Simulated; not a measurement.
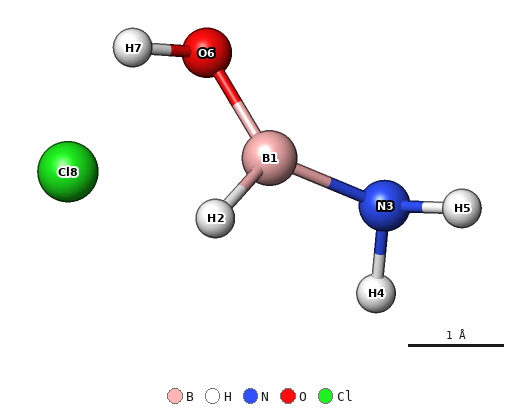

The input geometry (ball-and-stick view, seen at a tilt; atoms are numbered from 1 in the order of the input). Bond lengths as drawn: B–H 1.32 Å, B–N 1.45 Å, B–O 1.34 Å, H–N 1.03 Å and H–O 1.00 Å.

# Molecular dynamics of BNH$_{4}$ClO (part 1 of 3)

System: BNH$_{4}$ClO, multiplicity 2.
Method: UKS PBE-D4/def2-SVP.

It belongs to a series of runs on one base structure; here: dynamics from the highest image of the converged band. Figures and captions count atoms from 1; the log counts them from 0 in places.

What the program printed
```
Engine: dft, x86_64-unknown-linux-gnu
Functional definition: PBE
  parameter kappa = 0.804
  parameter beta = 0.06672455060314922
  exchange = pbe_x(kappa = kappa, mu = beta*pi^2/3)
  correlation = pbe_c(beta = beta)
896 factors; their error is unknown
mean field evaluation 1: about -16774.3675 eV, gradient 5.0e1 eV
mean field evaluation 2: about -16732.3239 eV, gradient 1.0e2 eV
mean field evaluation 4: about -16784.2330 eV, gradient 6.7e0 eV
mean field evaluation 8: about -16784.4703 eV, gradient 1.3e-1 eV
mean field evaluation 16: about -16784.4309 eV, gradient 4.3e-4 eV
mean field -16784.43093471 eV, -616.8164599545 hartree, gradient 5.9e-5 eV, S^2 0.751556; 1 other end points of the search recorded, 0 dependent functions left out
the calculation of the forces begins
reference -16784.43096530 eV, -616.8164610789 hartree; 21, 20 occupied and 59, 60 virtual orbitals, 896 factors
md step     0: t =     0.00 fs  T =   100.0 K  F+E_penalty+E_count = -16784.54554345 eV  E_kin = 0.077556 eV  conserved = -16784.46798745 eV  (43 SCF iters)
these checks for a lower state are left out or cut short: starts, cluster_reference, orbital_swaps, neighbouring_geometries, increment
896 factors; their error is unknown
mean field -16784.42965975 eV, -616.8164131006 hartree, gradient 8.0e-6 eV, S^2 0.751555; 0 other end points of the search recorded, 0 dependent functions left out
the calculation of the forces begins
reference -16784.42969037 eV, -616.8164142261 hartree; 21, 20 occupied and 59, 60 virtual orbitals, 896 factors
md step     1: t =     0.50 fs  T =    98.0 K  F+E_penalty+E_count = -16784.54397130 eV  E_kin = 0.076015 eV  conserved = -16784.46795646 eV  (34 SCF iters)
[... from here on the SCF iterations and repeated set-up lines of each step are left out, up to the last step ...]
md step     2: t =     1.00 fs  T =    92.6 K  F+E_penalty+E_count = -16784.53968446 eV  E_kin = 0.071801 eV  conserved = -16784.46788385 eV  (35 SCF iters)
md step     3: t =     1.50 fs  T =    85.1 K  F+E_penalty+E_count = -16784.53381529 eV  E_kin = 0.066018 eV  conserved = -16784.46779703 eV  (35 SCF iters)
md step     4: t =     2.00 fs  T =    77.4 K  F+E_penalty+E_count = -16784.52773003 eV  E_kin = 0.060006 eV  conserved = -16784.46772371 eV  (35 SCF iters)
md step     5: t =     2.50 fs  T =    70.8 K  F+E_penalty+E_count = -16784.52258821 eV  E_kin = 0.054904 eV  conserved = -16784.46768397 eV  (28 SCF iters)
md step     6: t =     3.00 fs  T =    66.2 K  F+E_penalty+E_count = -16784.51902252 eV  E_kin = 0.051337 eV  conserved = -16784.46768543 eV  (28 SCF iters)
md step     7: t =     3.50 fs  T =    63.6 K  F+E_penalty+E_count = -16784.51701617 eV  E_kin = 0.049294 eV  conserved = -16784.46772223 eV  (27 SCF iters)
md step     8: t =     4.00 fs  T =    62.2 K  F+E_penalty+E_count = -16784.51599860 eV  E_kin = 0.048222 eV  conserved = -16784.46777651 eV  (27 SCF iters)
md step     9: t =     4.50 fs  T =    61.0 K  F+E_penalty+E_count = -16784.51513213 eV  E_kin = 0.047309 eV  conserved = -16784.46782318 eV  (35 SCF iters)
md step    10: t =     5.00 fs  T =    59.1 K  F+E_penalty+E_count = -16784.51370818 eV  E_kin = 0.045870 eV  conserved = -16784.46783838 eV  (35 SCF iters)
md step    11: t =     5.50 fs  T =    56.4 K  F+E_penalty+E_count = -16784.51151619 eV  E_kin = 0.043706 eV  conserved = -16784.46781026 eV  (35 SCF iters)
md step    12: t =     6.00 fs  T =    53.2 K  F+E_penalty+E_count = -16784.50901650 eV  E_kin = 0.041269 eV  conserved = -16784.46774792 eV  (35 SCF iters)
md step    13: t =     6.50 fs  T =    50.9 K  F+E_penalty+E_count = -16784.50718718 eV  E_kin = 0.039506 eV  conserved = -16784.46768131 eV  (28 SCF iters)
md step    14: t =     7.00 fs  T =    50.8 K  F+E_penalty+E_count = -16784.50705598 eV  E_kin = 0.039408 eV  conserved = -16784.46764809 eV  (28 SCF iters)
md step    15: t =     7.50 fs  T =    53.4 K  F+E_penalty+E_count = -16784.50912482 eV  E_kin = 0.041453 eV  conserved = -16784.46767201 eV  (28 SCF iters)
md step    16: t =     8.00 fs  T =    58.4 K  F+E_penalty+E_count = -16784.51300928 eV  E_kin = 0.045262 eV  conserved = -16784.46774771 eV  (29 SCF iters)
md step    17: t =     8.50 fs  T =    64.1 K  F+E_penalty+E_count = -16784.51752186 eV  E_kin = 0.049679 eV  conserved = -16784.46784279 eV  (34 SCF iters)
md step    18: t =     9.00 fs  T =    68.7 K  F+E_penalty+E_count = -16784.52116564 eV  E_kin = 0.053249 eV  conserved = -16784.46791672 eV  (35 SCF iters)
md step    19: t =     9.50 fs  T =    70.7 K  F+E_penalty+E_count = -16784.52276117 eV  E_kin = 0.054820 eV  conserved = -16784.46794126 eV  (34 SCF iters)
md step    20: t =    10.00 fs  T =    69.6 K  F+E_penalty+E_count = -16784.52188910 eV  E_kin = 0.053977 eV  conserved = -16784.46791183 eV  (35 SCF iters)
md step    21: t =    10.50 fs  T =    65.9 K  F+E_penalty+E_count = -16784.51897411 eV  E_kin = 0.051129 eV  conserved = -16784.46784496 eV  (34 SCF iters)
md step    22: t =    11.00 fs  T =    60.9 K  F+E_penalty+E_count = -16784.51503778 eV  E_kin = 0.047270 eV  conserved = -16784.46776808 eV  (35 SCF iters)
md step    23: t =    11.50 fs  T =    56.2 K  F+E_penalty+E_count = -16784.51127292 eV  E_kin = 0.043565 eV  conserved = -16784.46770815 eV  (29 SCF iters)
md step    24: t =    12.00 fs  T =    52.8 K  F+E_penalty+E_count = -16784.50861690 eV  E_kin = 0.040933 eV  conserved = -16784.46768341 eV  (29 SCF iters)
md step    25: t =    12.50 fs  T =    51.3 K  F+E_penalty+E_count = -16784.50745896 eV  E_kin = 0.039760 eV  conserved = -16784.46769912 eV  (28 SCF iters)
md step    26: t =    13.00 fs  T =    51.3 K  F+E_penalty+E_count = -16784.50755480 eV  E_kin = 0.039808 eV  conserved = -16784.46774679 eV  (43 SCF iters)
md step    27: t =    13.50 fs  T =    52.0 K  F+E_penalty+E_count = -16784.50816331 eV  E_kin = 0.040357 eV  conserved = -16784.46780616 eV  (35 SCF iters)
md step    28: t =    14.00 fs  T =    52.2 K  F+E_penalty+E_count = -16784.50836848 eV  E_kin = 0.040518 eV  conserved = -16784.46785087 eV  (34 SCF iters)
md step    29: t =    14.50 fs  T =    51.1 K  F+E_penalty+E_count = -16784.50749335 eV  E_kin = 0.039636 eV  conserved = -16784.46785745 eV  (34 SCF iters)
md step    30: t =    15.00 fs  T =    48.5 K  F+E_penalty+E_count = -16784.50546077 eV  E_kin = 0.037644 eV  conserved = -16784.46781640 eV  (33 SCF iters)
md step    31: t =    15.50 fs  T =    45.4 K  F+E_penalty+E_count = -16784.50292954 eV  E_kin = 0.035189 eV  conserved = -16784.46774049 eV  (33 SCF iters)
md step    32: t =    16.00 fs  T =    43.1 K  F+E_penalty+E_count = -16784.50108607 eV  E_kin = 0.033423 eV  conserved = -16784.46766307 eV  (33 SCF iters)
md step    33: t =    16.50 fs  T =    43.2 K  F+E_penalty+E_count = -16784.50112682 eV  E_kin = 0.033504 eV  conserved = -16784.46762318 eV  (28 SCF iters)
md step    34: t =    17.00 fs  T =    46.4 K  F+E_penalty+E_count = -16784.50366479 eV  E_kin = 0.036022 eV  conserved = -16784.46764310 eV  (28 SCF iters)
md step    35: t =    17.50 fs  T =    52.4 K  F+E_penalty+E_count = -16784.50839132 eV  E_kin = 0.040676 eV  conserved = -16784.46771491 eV  (28 SCF iters)
md step    36: t =    18.00 fs  T =    59.8 K  F+E_penalty+E_count = -16784.51419871 eV  E_kin = 0.046394 eV  conserved = -16784.46780487 eV  (33 SCF iters)
md step    37: t =    18.50 fs  T =    66.8 K  F+E_penalty+E_count = -16784.51969417 eV  E_kin = 0.051821 eV  conserved = -16784.46787341 eV  (33 SCF iters)
md step    38: t =    19.00 fs  T =    72.1 K  F+E_penalty+E_count = -16784.52380791 eV  E_kin = 0.055912 eV  conserved = -16784.46789554 eV  (32 SCF iters)
md step    39: t =    19.50 fs  T =    75.2 K  F+E_penalty+E_count = -16784.52618613 eV  E_kin = 0.058316 eV  conserved = -16784.46786964 eV  (32 SCF iters)
md step    40: t =    20.00 fs  T =    76.6 K  F+E_penalty+E_count = -16784.52722728 eV  E_kin = 0.059414 eV  conserved = -16784.46781318 eV  (33 SCF iters)
md step    41: t =    20.50 fs  T =    77.4 K  F+E_penalty+E_count = -16784.52781736 eV  E_kin = 0.060066 eV  conserved = -16784.46775171 eV  (33 SCF iters)
md step    42: t =    21.00 fs  T =    78.9 K  F+E_penalty+E_count = -16784.52892963 eV  E_kin = 0.061221 eV  conserved = -16784.46770855 eV  (33 SCF iters)
md step    43: t =    21.50 fs  T =    82.0 K  F+E_penalty+E_count = -16784.53125562 eV  E_kin = 0.063558 eV  conserved = -16784.46769737 eV  (33 SCF iters)
md step    44: t =    22.00 fs  T =    86.7 K  F+E_penalty+E_count = -16784.53498182 eV  E_kin = 0.067262 eV  conserved = -16784.46772004 eV  (33 SCF iters)
md step    45: t =    22.50 fs  T =    92.8 K  F+E_penalty+E_count = -16784.53975627 eV  E_kin = 0.071989 eV  conserved = -16784.46776712 eV  (34 SCF iters)
md step    46: t =    23.00 fs  T =    99.3 K  F+E_penalty+E_count = -16784.54483853 eV  E_kin = 0.077018 eV  conserved = -16784.46782055 eV  (34 SCF iters)
md step    47: t =    23.50 fs  T =   105.1 K  F+E_penalty+E_count = -16784.54938793 eV  E_kin = 0.081529 eV  conserved = -16784.46785854 eV  (34 SCF iters)
md step    48: t =    24.00 fs  T =   109.5 K  F+E_penalty+E_count = -16784.55280830 eV  E_kin = 0.084946 eV  conserved = -16784.46786263 eV  (33 SCF iters)
md step    49: t =    24.50 fs  T =   112.4 K  F+E_penalty+E_count = -16784.55503227 eV  E_kin = 0.087206 eV  conserved = -16784.46782665 eV  (33 SCF iters)
md step    50: t =    25.00 fs  T =   114.6 K  F+E_penalty+E_count = -16784.55661059 eV  E_kin = 0.088848 eV  conserved = -16784.46776278 eV  (34 SCF iters)
md step    51: t =    25.50 fs  T =   117.1 K  F+E_penalty+E_count = -16784.55851880 eV  E_kin = 0.090819 eV  conserved = -16784.46769933 eV  (34 SCF iters)
md step    52: t =    26.00 fs  T =   121.3 K  F+E_penalty+E_count = -16784.56172210 eV  E_kin = 0.094055 eV  conserved = -16784.46766751 eV  (34 SCF iters)
md step    53: t =    26.50 fs  T =   127.7 K  F+E_penalty+E_count = -16784.56669983 eV  E_kin = 0.099016 eV  conserved = -16784.46768399 eV  (46 SCF iters)
md step    54: t =    27.00 fs  T =   136.0 K  F+E_penalty+E_count = -16784.57319641 eV  E_kin = 0.105457 eV  conserved = -16784.46773990 eV  (33 SCF iters)
md step    55: t =    27.50 fs  T =   145.1 K  F+E_penalty+E_count = -16784.58035682 eV  E_kin = 0.112551 eV  conserved = -16784.46780593 eV  (34 SCF iters)
md step    56: t =    28.00 fs  T =   153.9 K  F+E_penalty+E_count = -16784.58716990 eV  E_kin = 0.119320 eV  conserved = -16784.46784974 eV  (33 SCF iters)
md step    57: t =    28.50 fs  T =   161.3 K  F+E_penalty+E_count = -16784.59296291 eV  E_kin = 0.125110 eV  conserved = -16784.46785278 eV  (34 SCF iters)
md step    58: t =    29.00 fs  T =   167.5 K  F+E_penalty+E_count = -16784.59769195 eV  E_kin = 0.129875 eV  conserved = -16784.46781691 eV  (35 SCF iters)
md step    59: t =    29.50 fs  T =   173.0 K  F+E_penalty+E_count = -16784.60192174 eV  E_kin = 0.134162 eV  conserved = -16784.46775983 eV  (35 SCF iters)
md step    60: t =    30.00 fs  T =   179.0 K  F+E_penalty+E_count = -16784.60655751 eV  E_kin = 0.138853 eV  conserved = -16784.46770499 eV  (34 SCF iters)
md step    61: t =    30.50 fs  T =   186.7 K  F+E_penalty+E_count = -16784.61247990 eV  E_kin = 0.144808 eV  conserved = -16784.46767228 eV  (35 SCF iters)
md step    62: t =    31.00 fs  T =   196.7 K  F+E_penalty+E_count = -16784.62022976 eV  E_kin = 0.152557 eV  conserved = -16784.46767233 eV  (35 SCF iters)
md step    63: t =    31.50 fs  T =   209.0 K  F+E_penalty+E_count = -16784.62983448 eV  E_kin = 0.162129 eV  conserved = -16784.46770516 eV  (35 SCF iters)
md step    64: t =    32.00 fs  T =   223.1 K  F+E_penalty+E_count = -16784.64080668 eV  E_kin = 0.173046 eV  conserved = -16784.46776050 eV  (35 SCF iters)
md step    65: t =    32.50 fs  T =   237.9 K  F+E_penalty+E_count = -16784.65230550 eV  E_kin = 0.184485 eV  conserved = -16784.46782044 eV  (34 SCF iters, 3 dispersion substeps)
md step    66: t =    33.00 fs  T =   252.1 K  F+E_penalty+E_count = -16784.66341960 eV  E_kin = 0.195556 eV  conserved = -16784.46786378 eV  (33 SCF iters, 3 dispersion substeps)
md step    67: t =    33.50 fs  T =   265.1 K  F+E_penalty+E_count = -16784.67349990 eV  E_kin = 0.205627 eV  conserved = -16784.46787276 eV  (33 SCF iters, 3 dispersion substeps)
md step    68: t =    34.00 fs  T =   276.7 K  F+E_penalty+E_count = -16784.68243281 eV  E_kin = 0.214591 eV  conserved = -16784.46784137 eV  (33 SCF iters, 3 dispersion substeps)
md step    69: t =    34.50 fs  T =   287.5 K  F+E_penalty+E_count = -16784.69072270 eV  E_kin = 0.222941 eV  conserved = -16784.46778176 eV  (33 SCF iters, 3 dispersion substeps)
md step    70: t =    35.00 fs  T =   298.6 K  F+E_penalty+E_count = -16784.69929216 eV  E_kin = 0.231569 eV  conserved = -16784.46772288 eV  (34 SCF iters, 3 dispersion substeps)
md step    71: t =    35.50 fs  T =   311.2 K  F+E_penalty+E_count = -16784.70903604 eV  E_kin = 0.241339 eV  conserved = -16784.46769715 eV  (33 SCF iters, 3 dispersion substeps)
md step    72: t =    36.00 fs  T =   325.7 K  F+E_penalty+E_count = -16784.72033365 eV  E_kin = 0.252612 eV  conserved = -16784.46772142 eV  (33 SCF iters, 3 dispersion substeps)
md step    73: t =    36.50 fs  T =   341.7 K  F+E_penalty+E_count = -16784.73279949 eV  E_kin = 0.265014 eV  conserved = -16784.46778573 eV  (34 SCF iters, 3 dispersion substeps)
md step    74: t =    37.00 fs  T =   357.9 K  F+E_penalty+E_count = -16784.74543784 eV  E_kin = 0.277579 eV  conserved = -16784.46785906 eV  (33 SCF iters, 3 dispersion substeps)
md step    75: t =    37.50 fs  T =   372.9 K  F+E_penalty+E_count = -16784.75711800 eV  E_kin = 0.289211 eV  conserved = -16784.46790728 eV  (33 SCF iters, 3 dispersion substeps)
md step    76: t =    38.00 fs  T =   385.8 K  F+E_penalty+E_count = -16784.76709692 eV  E_kin = 0.299185 eV  conserved = -16784.46791181 eV  (33 SCF iters, 3 dispersion substeps)
md step    77: t =    38.50 fs  T =   396.4 K  F+E_penalty+E_count = -16784.77531528 eV  E_kin = 0.307439 eV  conserved = -16784.46787579 eV  (33 SCF iters, 3 dispersion substeps)
md step    78: t =    39.00 fs  T =   405.6 K  F+E_penalty+E_count = -16784.78236177 eV  E_kin = 0.314543 eV  conserved = -16784.46781846 eV  (33 SCF iters, 3 dispersion substeps)
md step    79: t =    39.50 fs  T =   414.4 K  F+E_penalty+E_count = -16784.78918311 eV  E_kin = 0.321419 eV  conserved = -16784.46776418 eV  (33 SCF iters, 3 dispersion substeps)
md step    80: t =    40.00 fs  T =   424.2 K  F+E_penalty+E_count = -16784.79670727 eV  E_kin = 0.328975 eV  conserved = -16784.46773207 eV  (33 SCF iters, 3 dispersion substeps)
md step    81: t =    40.50 fs  T =   435.6 K  F+E_penalty+E_count = -16784.80553508 eV  E_kin = 0.337804 eV  conserved = -16784.46773133 eV  (70 SCF iters, 3 dispersion substeps)
md step    82: t =    41.00 fs  T =   448.7 K  F+E_penalty+E_count = -16784.81578295 eV  E_kin = 0.348022 eV  conserved = -16784.46776066 eV  (33 SCF iters, 3 dispersion substeps)
md step    83: t =    41.50 fs  T =   463.3 K  F+E_penalty+E_count = -16784.82709310 eV  E_kin = 0.359283 eV  conserved = -16784.46780972 eV  (33 SCF iters, 3 dispersion substeps)
md step    84: t =    42.00 fs  T =   478.3 K  F+E_penalty+E_count = -16784.83878768 eV  E_kin = 0.370926 eV  conserved = -16784.46786214 eV  (33 SCF iters, 3 dispersion substeps)
md step    85: t =    42.50 fs  T =   492.8 K  F+E_penalty+E_count = -16784.85011981 eV  E_kin = 0.382220 eV  conserved = -16784.46789973 eV  (33 SCF iters, 3 dispersion substeps)
md step    86: t =    43.00 fs  T =   506.3 K  F+E_penalty+E_count = -16784.86055113 eV  E_kin = 0.392642 eV  conserved = -16784.46790899 eV  (33 SCF iters, 3 dispersion substeps)
md step    87: t =    43.50 fs  T =   518.4 K  F+E_penalty+E_count = -16784.86995343 eV  E_kin = 0.402065 eV  conserved = -16784.46788864 eV  (33 SCF iters, 3 dispersion substeps)
md step    88: t =    44.00 fs  T =   529.6 K  F+E_penalty+E_count = -16784.87862042 eV  E_kin = 0.410766 eV  conserved = -16784.46785404 eV  (33 SCF iters, 3 dispersion substeps)
md step    89: t =    44.50 fs  T =   540.5 K  F+E_penalty+E_count = -16784.88703139 eV  E_kin = 0.419199 eV  conserved = -16784.46783226 eV  (33 SCF iters, 3 dispersion substeps)
md step    90: t =    45.00 fs  T =   551.3 K  F+E_penalty+E_count = -16784.89544766 eV  E_kin = 0.427600 eV  conserved = -16784.46784721 eV  (33 SCF iters, 3 dispersion substeps)
md step    91: t =    45.50 fs  T =   561.7 K  F+E_penalty+E_count = -16784.90356494 eV  E_kin = 0.435662 eV  conserved = -16784.46790320 eV  (33 SCF iters, 3 dispersion substeps)
md step    92: t =    46.00 fs  T =   570.5 K  F+E_penalty+E_count = -16784.91046202 eV  E_kin = 0.442483 eV  conserved = -16784.46797948 eV  (33 SCF iters, 3 dispersion substeps)
md step    93: t =    46.50 fs  T =   576.2 K  F+E_penalty+E_count = -16784.91492041 eV  E_kin = 0.446879 eV  conserved = -16784.46804182 eV  (34 SCF iters, 3 dispersion substeps)
md step    94: t =    47.00 fs  T =   577.5 K  F+E_penalty+E_count = -16784.91594624 eV  E_kin = 0.447884 eV  conserved = -16784.46806211 eV  (34 SCF iters, 3 dispersion substeps)
md step    95: t =    47.50 fs  T =   574.0 K  F+E_penalty+E_count = -16784.91320209 eV  E_kin = 0.445169 eV  conserved = -16784.46803297 eV  (33 SCF iters, 3 dispersion substeps)
md step    96: t =    48.00 fs  T =   566.3 K  F+E_penalty+E_count = -16784.90713110 eV  E_kin = 0.439163 eV  conserved = -16784.46796829 eV  (34 SCF iters, 3 dispersion substeps)
md step    97: t =    48.50 fs  T =   555.5 K  F+E_penalty+E_count = -16784.89875265 eV  E_kin = 0.430859 eV  conserved = -16784.46789394 eV  (34 SCF iters, 3 dispersion substeps)
md step    98: t =    49.00 fs  T =   543.4 K  F+E_penalty+E_count = -16784.88926766 eV  E_kin = 0.421432 eV  conserved = -16784.46783533 eV  (33 SCF iters, 3 dispersion substeps)
md step    99: t =    49.50 fs  T =   531.0 K  F+E_penalty+E_count = -16784.87966113 eV  E_kin = 0.411853 eV  conserved = -16784.46780839 eV  (33 SCF iters, 3 dispersion substeps)
md step   100: t =    50.00 fs  T =   519.1 K  F+E_penalty+E_count = -16784.87044228 eV  E_kin = 0.402626 eV  conserved = -16784.46781661 eV  (33 SCF iters, 3 dispersion substeps)
md step   101: t =    50.50 fs  T =   507.7 K  F+E_penalty+E_count = -16784.86157875 eV  E_kin = 0.393727 eV  conserved = -16784.46785168 eV  (32 SCF iters, 3 dispersion substeps)
md step   102: t =    51.00 fs  T =   496.1 K  F+E_penalty+E_count = -16784.85261749 eV  E_kin = 0.384721 eV  conserved = -16784.46789663 eV  (32 SCF iters, 3 dispersion substeps)
md step   103: t =    51.50 fs  T =   483.5 K  F+E_penalty+E_count = -16784.84294575 eV  E_kin = 0.375016 eV  conserved = -16784.46793023 eV  (31 SCF iters, 3 dispersion substeps)
md step   104: t =    52.00 fs  T =   469.6 K  F+E_penalty+E_count = -16784.83211823 eV  E_kin = 0.364185 eV  conserved = -16784.46793370 eV  (31 SCF iters, 3 dispersion substeps)
md step   105: t =    52.50 fs  T =   454.2 K  F+E_penalty+E_count = -16784.82014107 eV  E_kin = 0.352242 eV  conserved = -16784.46789955 eV  (32 SCF iters, 3 dispersion substeps)
md step   106: t =    53.00 fs  T =   438.1 K  F+E_penalty+E_count = -16784.80757587 eV  E_kin = 0.339737 eV  conserved = -16784.46783890 eV  (31 SCF iters, 3 dispersion substeps)
md step   107: t =    53.50 fs  T =   422.4 K  F+E_penalty+E_count = -16784.79535758 eV  E_kin = 0.327577 eV  conserved = -16784.46778055 eV  (32 SCF iters, 3 dispersion substeps)
md step   108: t =    54.00 fs  T =   408.2 K  F+E_penalty+E_count = -16784.78434842 eV  E_kin = 0.316591 eV  conserved = -16784.46775775 eV  (32 SCF iters, 3 dispersion substeps)
md step   109: t =    54.50 fs  T =   395.9 K  F+E_penalty+E_count = -16784.77483424 eV  E_kin = 0.307046 eV  conserved = -16784.46778789 eV  (32 SCF iters, 3 dispersion substeps)
md step   110: t =    55.00 fs  T =   384.8 K  F+E_penalty+E_count = -16784.76626963 eV  E_kin = 0.298411 eV  conserved = -16784.46785872 eV  (32 SCF iters, 3 dispersion substeps)
md step   111: t =    55.50 fs  T =   373.3 K  F+E_penalty+E_count = -16784.75746977 eV  E_kin = 0.289536 eV  conserved = -16784.46793394 eV  (33 SCF iters, 3 dispersion substeps)
md step   112: t =    56.00 fs  T =   360.0 K  F+E_penalty+E_count = -16784.74716813 eV  E_kin = 0.279194 eV  conserved = -16784.46797405 eV  (32 SCF iters, 3 dispersion substeps)
```

Time and hardware: the PBE-D4/def2-SVP dynamics run behind this (8 atoms in its input) took 2.7 min of wall time on 2 threads of Intel Xeon 6975P-C (Granite Rapids), with a peak memory of 0.18 GiB. The command was `dft run input.yaml --threads 2 --pin off --max-ram 3072MiB --backend cpu --events-out ev --progress --plain --runs-dir out`. The host was shared, so the time is rough. The program was a development build.
